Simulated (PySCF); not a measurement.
Input

```
{"job": {"kind": "uv", "xc": "wB97X-D", "basis": "def2-SVPD", "nstates": 8, "ntriplets": 3}, "charge": 0, "multiplicity": 1}
B     -0.763379     1.585797     0.359555
B     -0.070641     0.155830    -0.007467
C     -0.919911    -1.151830    -0.317748
C      1.507111    -0.043526    -0.008688
H     -1.008806     2.398020    -0.451803
H     -1.050088     1.893582     1.455689
H     -0.409136    -1.858447    -0.968357
H     -1.093933    -1.667466     0.627497
H     -1.901329    -0.950361    -0.741289
H      2.080190     0.879666     0.040823
H      1.782116    -0.638105     0.862834
H      1.849003    -0.603847    -0.877074
```

Run with:

```sh
OMP_NUM_THREADS=1 python probes_run.py task.json out
```

Geometry: GFN2-xTB.

The calculation used wB97X-D/def2-SVPD, SCF density, gas phase in PySCF.

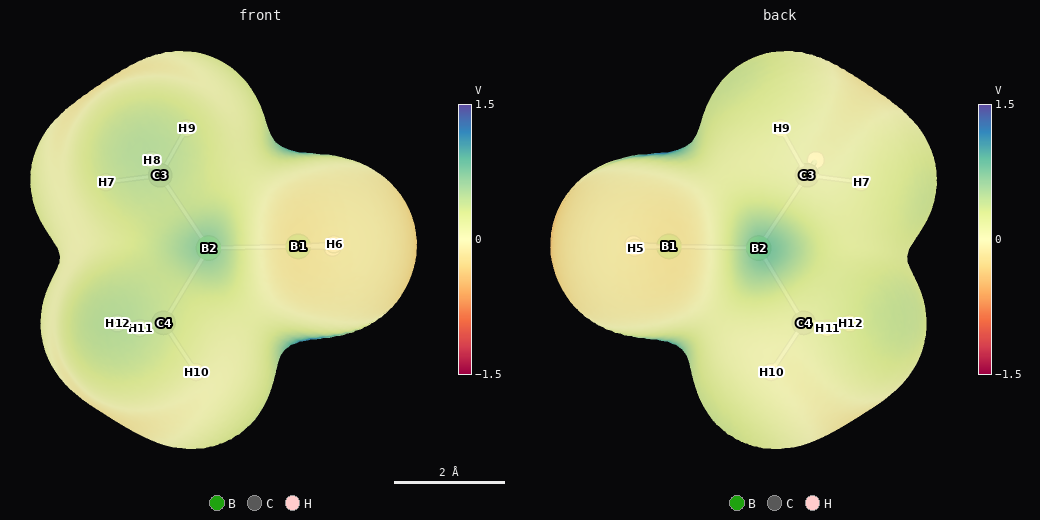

C2H8B2 (SMILES BB(C)C). The electrostatic potential painted on the density surface at 0.001 e/bohr³, seen from the front and from behind; red is negative and blue positive.

Q: Describe the electrostatic potential map.

A: The most negative region (about −0.4 V) lies over H5, the most positive (about +1.1 V) over B1.

Q: What dipole moment does the calculation give?

A: Its dipole moment is 0.56 D.

The TDDFT wB97X-D/def2-SVPD run behind this (12 atoms in its input) took 24 s of wall time on one thread of Arm Neoverse N1, with a peak memory of 0.56 GiB. The host was shared with other jobs.
